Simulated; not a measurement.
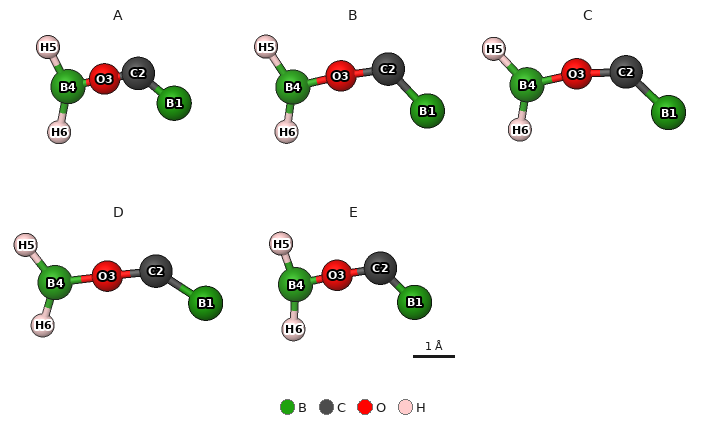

5 geometries from one relaxation of CH2B2O, in shuffled order. The picture is a ball-and-stick view, seen at a tilt.



Theory: RKS PBE-D4/def2-SVP. (force threshold 0.03 eV/Å; at most 250 steps)

> Order the frames from highest to lowest energy.

A, E, B, C, D. They are steps 0, 1, 3, 4, 8, at +2250.8 kJ/mol, +592.9 kJ/mol, +45.8 kJ/mol, +6.75 kJ/mol relative to the last. B1 moves most after the best rigid fit: 0.80 Å. Largest moves by element: B 0.80 Å, H 0.57 Å, C 0.45 Å, O 0.07 Å. Among the contacts that change: C2–B4 1.852 → 2.610 Å, B1–O3 1.845 → 2.557 Å, O3–B4 0.968 → 1.354 Å, C2–O3 0.884 → 1.257 Å. Bond angles that change, for instance: O3–B4–H5 99.9° → 116.5°, H5–B4–H6 143.2° → 126.7°, B1–C2–O3 127.5° → 138.4°. After 8 geometry steps the energy has fallen by 2250.8 kJ/mol. Largest force component: 82 eV/Å at the start, 0.024 eV/Å at the end. Cost: 9 s on 2 threads of Intel Xeon Platinum 8259CL @ 2.50GHz (shared host).
